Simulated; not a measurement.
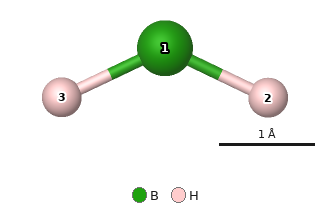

Figure 1. The structure as given in the input (ball-and-stick view, seen on its broad side; atoms are numbered from 1 in the order of the input).

# Single-point calculation of BH2

BH2, multiplicity 2, computed with PBE/def2-TZVP, UKS.

The geometry was optimised with PBE0/def2-SVP.

What the program printed:
```
Functional definition: PBE
  name "PBE"
  parameter kappa = 0.804
  parameter beta = 0.06672455060314922
  exchange = pbe_x(kappa = kappa, mu = beta*pi^2/3)
  correlation = pbe_c(beta = beta)
257 factors; their error is unknown
mean field evaluation 1: about -703.4245 eV, gradient 1.1e1 eV
mean field evaluation 2: about -703.9126 eV, gradient 7.1e0 eV
mean field evaluation 4: about -704.3110 eV, gradient 1.6e-1 eV
mean field evaluation 8: about -704.3051 eV, gradient 9.0e-3 eV
mean field evaluation 16: about -703.2417 eV, gradient 1.0e-1 eV
mean field -704.30508219 eV, -25.8827343754 hartree, gradient 1.8e-5 eV, S^2 0.751713; 3 other end points of the search recorded, 0 dependent functions left out
reference -704.30511710 eV, -25.8827356583 hartree; 4, 3 occupied and 39, 40 virtual orbitals, 257 factors
Total energy: -704.30511710 eV, -25.8827356583 hartree
```

This output came from the following input.

Input:
```yaml
crystal:
  periodic: [false, false, false]
  atoms:
    - {symbol: B, position_ang: [-0.393077, 1.127161, -1.005857]}
    - {symbol: H, position_ang: [-1.014904, 0.584356, -1.883379]}
    - {symbol: H, position_ang: [-0.116719, 2.293283, -0.882764]}
basis:
  gaussian: {orbitals: def2-TZVP}
magnetization: {spin_polarized: true, initial_magnetization: 1}
hamiltonian: {xc: {name: PBE}}
```

Launched with:
```bash
dft run molecule.yaml --threads 1 --pin off --max-ram 3480MiB --events-out events.jsonl --progress --plain --runs-dir runs
```

Key numbers:

- outcome: converged
- total energy: −25.882736 hartree
- basis functions: 43
- ⟨S²⟩: 0.752
- SCF solution under orbital rotations: stable
- hardware: 1 thread of Arm Neoverse V2, 24 GiB of memory available, shared host
- wall time: 0.8 s
- peak memory: 0.084 GiB
